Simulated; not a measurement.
# H3MgSSi (charge +1): what the fields show

```xyz
6

Mg    0.8572   -3.2834    0.2075
S    -0.9719   -3.2442   -1.4799
Si   -2.1590   -1.6473   -1.2208
H     2.0526   -3.2429    1.3673
H    -1.9503   -0.6381   -0.1549
H    -3.3019   -1.4653   -2.1393
```

Geometry: r2SCAN-D4/def2-SVP.

Theory: isolated molecule in a Gaussian basis; Kohn-Sham density functional theory, functional PBE0.

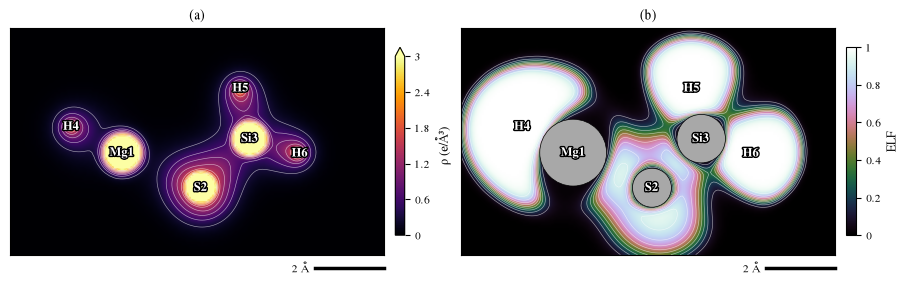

Figure 1. (a) electron density; (b) ELF on the molecular plane. Grey discs cover the atomic cores in the ELF map.

Q: What does the map show?

A: The section cuts through Mg, S, Si and H sites.
Si–S (2.01 Å): ρ is about 0.98 e/Å³ halfway; the ELF peaks at about 0.85 between the atoms; a covalent bond.
Mg–S (2.49 Å): ρ is about 0.36 e/Å³ halfway; the ELF peaks at about 0.90 in the valence shell of S, 1.0 Å from its nucleus, and falls to about 0.05 next to Mg: a largely ionic contact.
Si–H (1.48 Å): ρ is about 0.87 e/Å³ halfway; the ELF climbs to about 1 towards the hydrogen, as it does in any bond to H.
Mg–H (1.67 Å): ρ is about 0.41 e/Å³ halfway; the ELF climbs to about 1 towards the hydrogen.

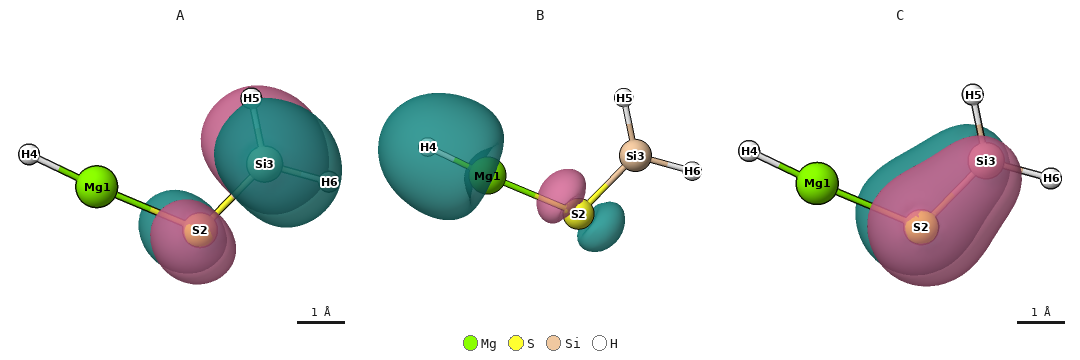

Figure 2. Three frontier orbitals at ±0.1 Å⁻³ᐟ² (teal and pink are the two phases), in no order.

Q: Order the three orbitals by energy and name them.

A: C is the HOMO−1 (−13.74 eV). By Hirshfeld shares it lies mainly on S2 (about 70 %) and Si3 (about 25 %); it changes sign across the molecular plane (π type); π-bonding across S2–Si3. B is the HOMO (−12.20 eV). By Hirshfeld shares it lies mainly on H4 (about 55 %), Mg1 (about 35 %) and S2 (about 5 %); it is symmetric in the molecular plane (an in-plane orbital: σ, lone-pair or in-plane π type). A is the LUMO (−7.97 eV). By Hirshfeld shares it lies mainly on Si3 (about 65 %) and S2 (about 20 %); it changes sign across the molecular plane (π type); π-antibonding (a node) across S2–Si3.

Q: What is the HOMO–LUMO gap?

A: 4.23 eV between the orbital energies.

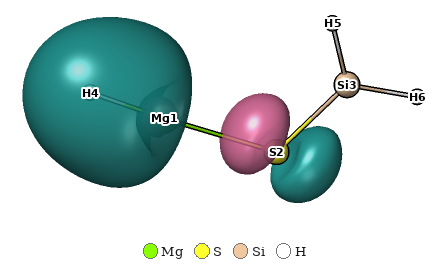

Figure 3. One frontier orbital at ±0.08 Å⁻³ᐟ² (teal and pink are the two phases), seen at a tilt.

Q: Which orbital is it: HOMO or LUMO?

A: The HOMO, at −12.20 eV. Its weight (Hirshfeld) is mainly on H4 (about 55 %), Mg1 (about 35 %) and S2 (about 5 %); it is symmetric in the molecular plane (an in-plane orbital: σ, lone-pair or in-plane π type).

Time and hardware: the run behind this (6 atoms in its input) took 11 s of wall time on one thread of Intel Xeon at 2.5 GHz (Skylake/Cascade Lake). The command was `dft run input.yaml --threads 1 --pin off --max-ram 2610MiB --events-out events.jsonl --progress --plain --runs-dir runs`. The host was shared, and the program was a development build.
